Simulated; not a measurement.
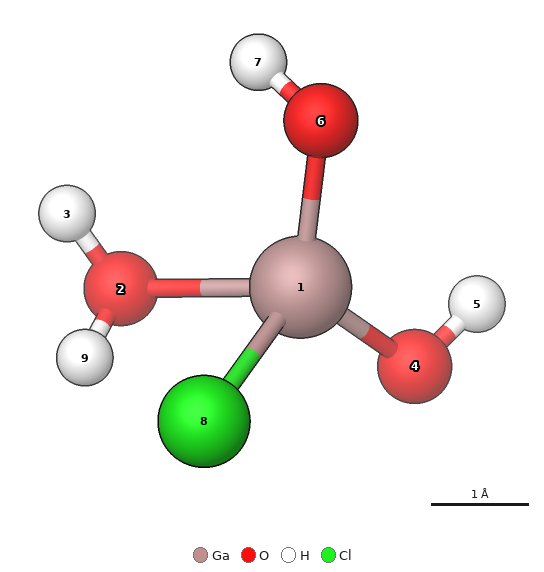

*The starting structure (ball-and-stick view, seen on its broad side; atoms are numbered from 1 in the order of the input). Sticks mark near contacts.*

Molecular dynamics of GaH₄ClO₃ (part 1 of 4)

GaH₄ClO₃, computed with RKS PBE/def2-SVP.

It belongs to a series of runs on one base structure; here: dynamics from the highest image of the converged band. Figures and captions count atoms from 1; the log counts them from 0 in places.

Log:
```
Engine: dft, aarch64-unknown-linux-gnu
Functional definition: PBE
  parameter kappa = 0.804
  parameter beta = 0.06672455060314922
  exchange = pbe_x(kappa = kappa, mu = beta*pi^2/3)
  correlation = pbe_c(beta = beta)
1211 factors; their error is unknown
mean field evaluation 1: about -71059.5994 eV, gradient 9.6e1 eV
mean field evaluation 2: about -70952.3963 eV, gradient 2.3e2 eV
mean field evaluation 4: about -71074.5529 eV, gradient 2.3e1 eV
mean field evaluation 8: about -71075.4116 eV, gradient 3.2e-1 eV
mean field evaluation 16: about -71075.3625 eV, gradient 5.3e-5 eV
mean field -71075.36250382 eV, -2611.9713954043 hartree, gradient 5.3e-5 eV, S^2 0.000000; 0 other end points of the search recorded, 0 dependent functions left out
the calculation of the forces begins
reference -71075.36254375 eV, -2611.9713968719 hartree; 38, 38 occupied and 74, 74 virtual orbitals, 1211 factors
md step     0: t =     0.00 fs  T =   300.0 K  F+E_penalty+E_count = -71075.36250382 eV  E_kin = 0.271446 eV  conserved = -71075.09105782 eV  (28 SCF iters)
these checks for a lower state are left out or cut short: starts, cluster_reference, orbital_swaps, neighbouring_geometries, increment
1211 factors; their error is unknown
mean field -71075.35676528 eV, -2611.9711845168 hartree, gradient 7.1e-5 eV, S^2 0.000000; 0 other end points of the search recorded, 0 dependent functions left out
the calculation of the forces begins
reference -71075.35680527 eV, -2611.9711859864 hartree; 38, 38 occupied and 74, 74 virtual orbitals, 1211 factors
md step     1: t =     0.50 fs  T =   293.8 K  F+E_penalty+E_count = -71075.35676528 eV  E_kin = 0.265866 eV  conserved = -71075.09089968 eV  (26 SCF iters)
[... from here on the SCF iterations and repeated set-up lines of each step are left out, up to the last step ...]
md step     2: t =     1.00 fs  T =   277.8 K  F+E_penalty+E_count = -71075.34189357 eV  E_kin = 0.251386 eV  conserved = -71075.09050741 eV  (26 SCF iters)
md step     3: t =     1.50 fs  T =   258.5 K  F+E_penalty+E_count = -71075.32394910 eV  E_kin = 0.233890 eV  conserved = -71075.09005861 eV  (26 SCF iters)
md step     4: t =     2.00 fs  T =   243.3 K  F+E_penalty+E_count = -71075.30986794 eV  E_kin = 0.220109 eV  conserved = -71075.08975910 eV  (27 SCF iters)
md step     5: t =     2.50 fs  T =   237.1 K  F+E_penalty+E_count = -71075.30428630 eV  E_kin = 0.214543 eV  conserved = -71075.08974341 eV  (26 SCF iters)
md step     6: t =     3.00 fs  T =   240.3 K  F+E_penalty+E_count = -71075.30747425 eV  E_kin = 0.217469 eV  conserved = -71075.09000527 eV  (27 SCF iters)
md step     7: t =     3.50 fs  T =   248.7 K  F+E_penalty+E_count = -71075.31541612 eV  E_kin = 0.225009 eV  conserved = -71075.09040743 eV  (27 SCF iters)
md step     8: t =     4.00 fs  T =   255.5 K  F+E_penalty+E_count = -71075.32189921 eV  E_kin = 0.231139 eV  conserved = -71075.09076007 eV  (27 SCF iters)
md step     9: t =     4.50 fs  T =   254.8 K  F+E_penalty+E_count = -71075.32145880 eV  E_kin = 0.230552 eV  conserved = -71075.09090654 eV  (28 SCF iters)
md step    10: t =     5.00 fs  T =   244.3 K  F+E_penalty+E_count = -71075.31184079 eV  E_kin = 0.221062 eV  conserved = -71075.09077925 eV  (28 SCF iters)
md step    11: t =     5.50 fs  T =   226.2 K  F+E_penalty+E_count = -71075.29506635 eV  E_kin = 0.204643 eV  conserved = -71075.09042348 eV  (27 SCF iters)
md step    12: t =     6.00 fs  T =   206.4 K  F+E_penalty+E_count = -71075.27670396 eV  E_kin = 0.186714 eV  conserved = -71075.08999002 eV  (27 SCF iters)
md step    13: t =     6.50 fs  T =   192.1 K  F+E_penalty+E_count = -71075.26349108 eV  E_kin = 0.173809 eV  conserved = -71075.08968245 eV  (28 SCF iters)
md step    14: t =     7.00 fs  T =   188.5 K  F+E_penalty+E_count = -71075.26018731 eV  E_kin = 0.170532 eV  conserved = -71075.08965497 eV  (28 SCF iters)
md step    15: t =     7.50 fs  T =   195.9 K  F+E_penalty+E_count = -71075.26721840 eV  E_kin = 0.177298 eV  conserved = -71075.08992062 eV  (27 SCF iters)
md step    16: t =     8.00 fs  T =   210.1 K  F+E_penalty+E_count = -71075.28046781 eV  E_kin = 0.190121 eV  conserved = -71075.09034674 eV  (28 SCF iters)
md step    17: t =     8.50 fs  T =   223.9 K  F+E_penalty+E_count = -71075.29329829 eV  E_kin = 0.202561 eV  conserved = -71075.09073708 eV  (27 SCF iters)
md step    18: t =     9.00 fs  T =   230.6 K  F+E_penalty+E_count = -71075.29958465 eV  E_kin = 0.208653 eV  conserved = -71075.09093165 eV  (27 SCF iters)
md step    19: t =     9.50 fs  T =   227.0 K  F+E_penalty+E_count = -71075.29624628 eV  E_kin = 0.205386 eV  conserved = -71075.09086019 eV  (27 SCF iters)
md step    20: t =    10.00 fs  T =   214.2 K  F+E_penalty+E_count = -71075.28437840 eV  E_kin = 0.193824 eV  conserved = -71075.09055488 eV  (28 SCF iters)
md step    21: t =    10.50 fs  T =   197.4 K  F+E_penalty+E_count = -71075.26874039 eV  E_kin = 0.178600 eV  conserved = -71075.09014052 eV  (27 SCF iters)
md step    22: t =    11.00 fs  T =   183.4 K  F+E_penalty+E_count = -71075.25577153 eV  E_kin = 0.165972 eV  conserved = -71075.08979918 eV  (27 SCF iters)
md step    23: t =    11.50 fs  T =   178.0 K  F+E_penalty+E_count = -71075.25074391 eV  E_kin = 0.161047 eV  conserved = -71075.08969650 eV  (29 SCF iters)
md step    24: t =    12.00 fs  T =   182.7 K  F+E_penalty+E_count = -71075.25522493 eV  E_kin = 0.165334 eV  conserved = -71075.08989129 eV  (29 SCF iters)
md step    25: t =    12.50 fs  T =   194.4 K  F+E_penalty+E_count = -71075.26620344 eV  E_kin = 0.175912 eV  conserved = -71075.09029149 eV  (29 SCF iters)
md step    26: t =    13.00 fs  T =   206.5 K  F+E_penalty+E_count = -71075.27750807 eV  E_kin = 0.186808 eV  conserved = -71075.09069958 eV  (29 SCF iters)
md step    27: t =    13.50 fs  T =   212.1 K  F+E_penalty+E_count = -71075.28284359 eV  E_kin = 0.191928 eV  conserved = -71075.09091510 eV  (29 SCF iters)
md step    28: t =    14.00 fs  T =   207.8 K  F+E_penalty+E_count = -71075.27888760 eV  E_kin = 0.188056 eV  conserved = -71075.09083130 eV  (29 SCF iters)
md step    29: t =    14.50 fs  T =   195.0 K  F+E_penalty+E_count = -71075.26694212 eV  E_kin = 0.176457 eV  conserved = -71075.09048488 eV  (30 SCF iters)
md step    30: t =    15.00 fs  T =   179.4 K  F+E_penalty+E_count = -71075.25235786 eV  E_kin = 0.162315 eV  conserved = -71075.09004287 eV  (30 SCF iters)
md step    31: t =    15.50 fs  T =   168.2 K  F+E_penalty+E_count = -71075.24194908 eV  E_kin = 0.152225 eV  conserved = -71075.08972407 eV  (28 SCF iters)
md step    32: t =    16.00 fs  T =   166.8 K  F+E_penalty+E_count = -71075.24064193 eV  E_kin = 0.150963 eV  conserved = -71075.08967936 eV  (28 SCF iters)
md step    33: t =    16.50 fs  T =   176.0 K  F+E_penalty+E_count = -71075.24915914 eV  E_kin = 0.159249 eV  conserved = -71075.08990971 eV  (28 SCF iters)
md step    34: t =    17.00 fs  T =   192.0 K  F+E_penalty+E_count = -71075.26396801 eV  E_kin = 0.173684 eV  conserved = -71075.09028381 eV  (30 SCF iters)
md step    35: t =    17.50 fs  T =   208.5 K  F+E_penalty+E_count = -71075.27925747 eV  E_kin = 0.188627 eV  conserved = -71075.09063003 eV  (30 SCF iters)
md step    36: t =    18.00 fs  T =   219.7 K  F+E_penalty+E_count = -71075.28959896 eV  E_kin = 0.198779 eV  conserved = -71075.09082019 eV  (29 SCF iters)
md step    37: t =    18.50 fs  T =   222.4 K  F+E_penalty+E_count = -71075.29200038 eV  E_kin = 0.201201 eV  conserved = -71075.09079934 eV  (30 SCF iters)
md step    38: t =    19.00 fs  T =   216.9 K  F+E_penalty+E_count = -71075.28681268 eV  E_kin = 0.196230 eV  conserved = -71075.09058317 eV  (29 SCF iters)
md step    39: t =    19.50 fs  T =   206.9 K  F+E_penalty+E_count = -71075.27747877 eV  E_kin = 0.187228 eV  conserved = -71075.09025102 eV  (29 SCF iters)
md step    40: t =    20.00 fs  T =   198.1 K  F+E_penalty+E_count = -71075.26922731 eV  E_kin = 0.179289 eV  conserved = -71075.08993863 eV  (28 SCF iters)
md step    41: t =    20.50 fs  T =   195.7 K  F+E_penalty+E_count = -71075.26690529 eV  E_kin = 0.177105 eV  conserved = -71075.08980011 eV  (29 SCF iters)
md step    42: t =    21.00 fs  T =   201.9 K  F+E_penalty+E_count = -71075.27260026 eV  E_kin = 0.182670 eV  conserved = -71075.08993071 eV  (29 SCF iters)
md step    43: t =    21.50 fs  T =   214.3 K  F+E_penalty+E_count = -71075.28423666 eV  E_kin = 0.193945 eV  conserved = -71075.09029182 eV  (29 SCF iters)
md step    44: t =    22.00 fs  T =   227.1 K  F+E_penalty+E_count = -71075.29621975 eV  E_kin = 0.205510 eV  conserved = -71075.09070946 eV  (29 SCF iters)
md step    45: t =    22.50 fs  T =   233.4 K  F+E_penalty+E_count = -71075.30211607 eV  E_kin = 0.211153 eV  conserved = -71075.09096299 eV  (27 SCF iters)
md step    46: t =    23.00 fs  T =   228.9 K  F+E_penalty+E_count = -71075.29801639 eV  E_kin = 0.207105 eV  conserved = -71075.09091181 eV  (26 SCF iters)
md step    47: t =    23.50 fs  T =   214.5 K  F+E_penalty+E_count = -71075.28467406 eV  E_kin = 0.194096 eV  conserved = -71075.09057841 eV  (27 SCF iters)
md step    48: t =    24.00 fs  T =   195.6 K  F+E_penalty+E_count = -71075.26715820 eV  E_kin = 0.177019 eV  conserved = -71075.09013916 eV  (26 SCF iters)
md step    49: t =    24.50 fs  T =   179.4 K  F+E_penalty+E_count = -71075.25218096 eV  E_kin = 0.162361 eV  conserved = -71075.08982028 eV  (26 SCF iters)
md step    50: t =    25.00 fs  T =   171.2 K  F+E_penalty+E_count = -71075.24466907 eV  E_kin = 0.154907 eV  conserved = -71075.08976191 eV  (26 SCF iters)
md step    51: t =    25.50 fs  T =   172.0 K  F+E_penalty+E_count = -71075.24560380 eV  E_kin = 0.155655 eV  conserved = -71075.08994886 eV  (26 SCF iters)
md step    52: t =    26.00 fs  T =   179.0 K  F+E_penalty+E_count = -71075.25218432 eV  E_kin = 0.161933 eV  conserved = -71075.09025174 eV  (26 SCF iters)
md step    53: t =    26.50 fs  T =   187.0 K  F+E_penalty+E_count = -71075.25975176 eV  E_kin = 0.169227 eV  conserved = -71075.09052490 eV  (27 SCF iters)
md step    54: t =    27.00 fs  T =   191.6 K  F+E_penalty+E_count = -71075.26404894 eV  E_kin = 0.173376 eV  conserved = -71075.09067343 eV  (27 SCF iters)
md step    55: t =    27.50 fs  T =   190.2 K  F+E_penalty+E_count = -71075.26276949 eV  E_kin = 0.172107 eV  conserved = -71075.09066211 eV  (26 SCF iters)
md step    56: t =    28.00 fs  T =   183.1 K  F+E_penalty+E_count = -71075.25617164 eV  E_kin = 0.165672 eV  conserved = -71075.09049930 eV  (26 SCF iters)
md step    57: t =    28.50 fs  T =   173.2 K  F+E_penalty+E_count = -71075.24693587 eV  E_kin = 0.156703 eV  conserved = -71075.09023324 eV  (26 SCF iters)
md step    58: t =    29.00 fs  T =   165.1 K  F+E_penalty+E_count = -71075.23933764 eV  E_kin = 0.149378 eV  conserved = -71075.08995930 eV  (27 SCF iters)
md step    59: t =    29.50 fs  T =   163.4 K  F+E_penalty+E_count = -71075.23768671 eV  E_kin = 0.147879 eV  conserved = -71075.08980736 eV  (27 SCF iters)
md step    60: t =    30.00 fs  T =   170.7 K  F+E_penalty+E_count = -71075.24429657 eV  E_kin = 0.154412 eV  conserved = -71075.08988409 eV  (26 SCF iters)
md step    61: t =    30.50 fs  T =   185.4 K  F+E_penalty+E_count = -71075.25789870 eV  E_kin = 0.167710 eV  conserved = -71075.09018917 eV  (28 SCF iters)
md step    62: t =    31.00 fs  T =   202.4 K  F+E_penalty+E_count = -71075.27371556 eV  E_kin = 0.183134 eV  conserved = -71075.09058149 eV  (28 SCF iters)
md step    63: t =    31.50 fs  T =   215.3 K  F+E_penalty+E_count = -71075.28564517 eV  E_kin = 0.194799 eV  conserved = -71075.09084627 eV  (27 SCF iters)
md step    64: t =    32.00 fs  T =   219.6 K  F+E_penalty+E_count = -71075.28951454 eV  E_kin = 0.198682 eV  conserved = -71075.09083241 eV  (27 SCF iters)
md step    65: t =    32.50 fs  T =   215.3 K  F+E_penalty+E_count = -71075.28537057 eV  E_kin = 0.194816 eV  conserved = -71075.09055418 eV  (27 SCF iters)
md step    66: t =    33.00 fs  T =   206.8 K  F+E_penalty+E_count = -71075.27728742 eV  E_kin = 0.187105 eV  conserved = -71075.09018259 eV  (27 SCF iters)
md step    67: t =    33.50 fs  T =   199.9 K  F+E_penalty+E_count = -71075.27083767 eV  E_kin = 0.180912 eV  conserved = -71075.08992542 eV  (29 SCF iters)
md step    68: t =    34.00 fs  T =   199.0 K  F+E_penalty+E_count = -71075.26997496 eV  E_kin = 0.180080 eV  conserved = -71075.08989454 eV  (29 SCF iters)
md step    69: t =    34.50 fs  T =   204.7 K  F+E_penalty+E_count = -71075.27530677 eV  E_kin = 0.185249 eV  conserved = -71075.09005742 eV  (29 SCF iters)
md step    70: t =    35.00 fs  T =   214.6 K  F+E_penalty+E_count = -71075.28449561 eV  E_kin = 0.194199 eV  conserved = -71075.09029701 eV  (28 SCF iters)
md step    71: t =    35.50 fs  T =   224.9 K  F+E_penalty+E_count = -71075.29397417 eV  E_kin = 0.203472 eV  conserved = -71075.09050230 eV  (28 SCF iters)
md step    72: t =    36.00 fs  T =   232.1 K  F+E_penalty+E_count = -71075.30065658 eV  E_kin = 0.210043 eV  conserved = -71075.09061373 eV  (28 SCF iters)
md step    73: t =    36.50 fs  T =   234.6 K  F+E_penalty+E_count = -71075.30292606 eV  E_kin = 0.212312 eV  conserved = -71075.09061435 eV  (28 SCF iters)
md step    74: t =    37.00 fs  T =   232.6 K  F+E_penalty+E_count = -71075.30095648 eV  E_kin = 0.210451 eV  conserved = -71075.09050555 eV  (28 SCF iters)
md step    75: t =    37.50 fs  T =   228.1 K  F+E_penalty+E_count = -71075.29667446 eV  E_kin = 0.206369 eV  conserved = -71075.09030552 eV  (28 SCF iters)
md step    76: t =    38.00 fs  T =   224.7 K  F+E_penalty+E_count = -71075.29339963 eV  E_kin = 0.203332 eV  conserved = -71075.09006784 eV  (27 SCF iters)
md step    77: t =    38.50 fs  T =   226.6 K  F+E_penalty+E_count = -71075.29491220 eV  E_kin = 0.205018 eV  conserved = -71075.08989419 eV  (28 SCF iters)
md step    78: t =    39.00 fs  T =   236.4 K  F+E_penalty+E_count = -71075.30383453 eV  E_kin = 0.213935 eV  conserved = -71075.08989979 eV  (29 SCF iters)
md step    79: t =    39.50 fs  T =   253.9 K  F+E_penalty+E_count = -71075.31990682 eV  E_kin = 0.229778 eV  conserved = -71075.09012927 eV  (29 SCF iters)
md step    80: t =    40.00 fs  T =   275.1 K  F+E_penalty+E_count = -71075.33939789 eV  E_kin = 0.248908 eV  conserved = -71075.09048960 eV  (29 SCF iters)
md step    81: t =    40.50 fs  T =   293.7 K  F+E_penalty+E_count = -71075.35657356 eV  E_kin = 0.265789 eV  conserved = -71075.09078464 eV  (28 SCF iters)
md step    82: t =    41.00 fs  T =   304.8 K  F+E_penalty+E_count = -71075.36667232 eV  E_kin = 0.275827 eV  conserved = -71075.09084519 eV  (29 SCF iters)
md step    83: t =    41.50 fs  T =   307.0 K  F+E_penalty+E_count = -71075.36846816 eV  E_kin = 0.277818 eV  conserved = -71075.09065053 eV  (29 SCF iters)
md step    84: t =    42.00 fs  T =   303.2 K  F+E_penalty+E_count = -71075.36464151 eV  E_kin = 0.274304 eV  conserved = -71075.09033723 eV  (29 SCF iters)
md step    85: t =    42.50 fs  T =   298.1 K  F+E_penalty+E_count = -71075.35980783 eV  E_kin = 0.269715 eV  conserved = -71075.09009267 eV  (28 SCF iters)
md step    86: t =    43.00 fs  T =   295.9 K  F+E_penalty+E_count = -71075.35773506 eV  E_kin = 0.267706 eV  conserved = -71075.09002876 eV  (27 SCF iters)
md step    87: t =    43.50 fs  T =   297.8 K  F+E_penalty+E_count = -71075.35961413 eV  E_kin = 0.269482 eV  conserved = -71075.09013240 eV  (26 SCF iters)
md step    88: t =    44.00 fs  T =   302.6 K  F+E_penalty+E_count = -71075.36414105 eV  E_kin = 0.273826 eV  conserved = -71075.09031457 eV  (26 SCF iters)
md step    89: t =    44.50 fs  T =   307.6 K  F+E_penalty+E_count = -71075.36877002 eV  E_kin = 0.278282 eV  conserved = -71075.09048754 eV  (27 SCF iters)
md step    90: t =    45.00 fs  T =   309.9 K  F+E_penalty+E_count = -71075.37103374 eV  E_kin = 0.280431 eV  conserved = -71075.09060271 eV  (27 SCF iters)
md step    91: t =    45.50 fs  T =   308.0 K  F+E_penalty+E_count = -71075.36933680 eV  E_kin = 0.278696 eV  conserved = -71075.09064085 eV  (26 SCF iters)
md step    92: t =    46.00 fs  T =   301.4 K  F+E_penalty+E_count = -71075.36330686 eV  E_kin = 0.272717 eV  conserved = -71075.09058938 eV  (25 SCF iters)
md step    93: t =    46.50 fs  T =   291.3 K  F+E_penalty+E_count = -71075.35399633 eV  E_kin = 0.263556 eV  conserved = -71075.09044024 eV  (28 SCF iters)
md step    94: t =    47.00 fs  T =   280.4 K  F+E_penalty+E_count = -71075.34394483 eV  E_kin = 0.253728 eV  conserved = -71075.09021644 eV  (27 SCF iters)
md step    95: t =    47.50 fs  T =   272.7 K  F+E_penalty+E_count = -71075.33673009 eV  E_kin = 0.246731 eV  conserved = -71075.08999933 eV  (26 SCF iters)
md step    96: t =    48.00 fs  T =   271.6 K  F+E_penalty+E_count = -71075.33565532 eV  E_kin = 0.245743 eV  conserved = -71075.08991234 eV  (27 SCF iters)
md step    97: t =    48.50 fs  T =   278.3 K  F+E_penalty+E_count = -71075.34188342 eV  E_kin = 0.251842 eV  conserved = -71075.09004097 eV  (27 SCF iters)
md step    98: t =    49.00 fs  T =   290.5 K  F+E_penalty+E_count = -71075.35321889 eV  E_kin = 0.262876 eV  conserved = -71075.09034269 eV  (27 SCF iters)
md step    99: t =    49.50 fs  T =   303.0 K  F+E_penalty+E_count = -71075.36481174 eV  E_kin = 0.274166 eV  conserved = -71075.09064593 eV  (27 SCF iters)
md step   100: t =    50.00 fs  T =   310.6 K  F+E_penalty+E_count = -71075.37175875 eV  E_kin = 0.280995 eV  conserved = -71075.09076337 eV  (27 SCF iters)
md step   101: t =    50.50 fs  T =   310.9 K  F+E_penalty+E_count = -71075.37192916 eV  E_kin = 0.281300 eV  conserved = -71075.09062964 eV  (27 SCF iters)
md step   102: t =    51.00 fs  T =   305.8 K  F+E_penalty+E_count = -71075.36700351 eV  E_kin = 0.276660 eV  conserved = -71075.09034316 eV  (28 SCF iters)
md step   103: t =    51.50 fs  T =   299.5 K  F+E_penalty+E_count = -71075.36108766 eV  E_kin = 0.271004 eV  conserved = -71075.09008410 eV  (27 SCF iters)
md step   104: t =    52.00 fs  T =   296.3 K  F+E_penalty+E_count = -71075.35806962 eV  E_kin = 0.268084 eV  conserved = -71075.08998569 eV  (28 SCF iters)
md step   105: t =    52.50 fs  T =   297.9 K  F+E_penalty+E_count = -71075.35959426 eV  E_kin = 0.269530 eV  conserved = -71075.09006398 eV  (26 SCF iters)
md step   106: t =    53.00 fs  T =   303.4 K  F+E_penalty+E_count = -71075.36472287 eV  E_kin = 0.274478 eV  conserved = -71075.09024476 eV  (25 SCF iters)
md step   107: t =    53.50 fs  T =   310.0 K  F+E_penalty+E_count = -71075.37095018 eV  E_kin = 0.280513 eV  conserved = -71075.09043761 eV  (27 SCF iters)
md step   108: t =    54.00 fs  T =   314.9 K  F+E_penalty+E_count = -71075.37553732 eV  E_kin = 0.284953 eV  conserved = -71075.09058451 eV  (26 SCF iters)
md step   109: t =    54.50 fs  T =   315.8 K  F+E_penalty+E_count = -71075.37643184 eV  E_kin = 0.285773 eV  conserved = -71075.09065902 eV  (26 SCF iters)
md step   110: t =    55.00 fs  T =   311.8 K  F+E_penalty+E_count = -71075.37273229 eV  E_kin = 0.282089 eV  conserved = -71075.09064337 eV  (25 SCF iters)
md step   111: t =    55.50 fs  T =   303.3 K  F+E_penalty+E_count = -71075.36498215 eV  E_kin = 0.274461 eV  conserved = -71075.09052137 eV  (26 SCF iters)
```

Time and hardware: the PBE/def2-SVP dynamics run behind this (9 atoms in its input) took 2.7 min of wall time on 4 threads of Arm Neoverse V2, with a peak memory of 0.17 GiB. The command was `dft run input.yaml --threads 4 --pin off --max-ram 5120MiB --backend cpu --events-out ev --progress --plain --runs-dir out`. The host was shared, so the time is rough. The program was a development build.
